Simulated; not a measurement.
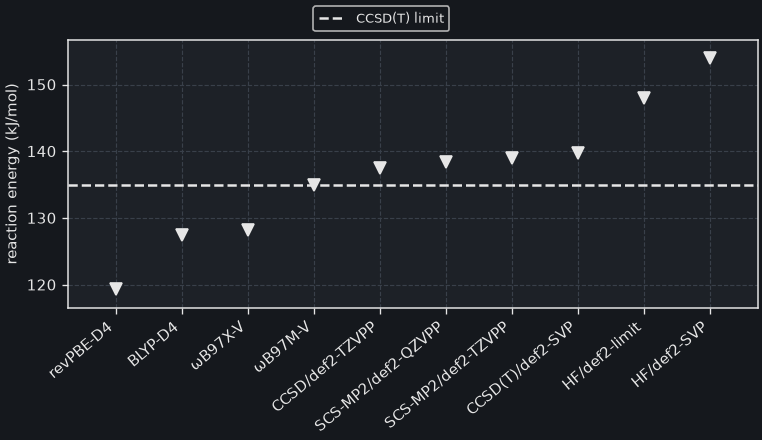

Electronic reaction energy of Sb₂H₃F ([F][SbH][SbH2]) + SiPH₅O ([SiH3]OP) → SiSbH₄F ([F][SbH][SiH3]) + SbPH₄O (P[O][SbH2]) (SMILES in brackets) at several levels (functionals in def2-TZVPP unless a basis is named), isolated molecules at PBE0-D4 triple-zeta geometries, minima by their frequencies, no zero-point or thermal terms. The line is frozen-core CCSD(T) at the basis limit (MP2 extrapolated from triple and quadruple zeta, plus CCSD(T) less MP2 in a smaller set). The distance of CCSD/def2-TZVPP, SCS-MP2/def2-QZVPP, SCS-MP2/def2-TZVPP, CCSD(T)/def2-SVP and HF/def2-SVP to the limit includes basis error. Core potentials past Kr.

Q: Which level comes closest to the line (CCSD(T) limit), and which misses most?

A: Closest ωB97M-V (134.9 kJ/mol), against 134.9 kJ/mol; farthest HF/def2-SVP (154.0 kJ/mol).

Q: Give the values.

A:
```
             level  kJ/mol  less CCSD(T) limit
         revPBE-D4   119.3               −15.7
           BLYP-D4   127.4                −7.6
           ωB97X-V   128.2                −6.8
           ωB97M-V   134.9                −0.1
   CCSD/def2-TZVPP   137.5                 2.6
SCS-MP2/def2-QZVPP   138.4                 3.5
SCS-MP2/def2-TZVPP   139.0                 4.0
  CCSD(T)/def2-SVP   139.7                 4.8
     HF/def2-limit   147.9                13.0
       HF/def2-SVP   154.0                19.0
     CCSD(T) limit   134.9                 0.0
```

Note: outer-core shells are correlated without core-valence functions, which makes the correlated values less sure; spin-orbit coupling is left out, and with Sb it can shift these values.
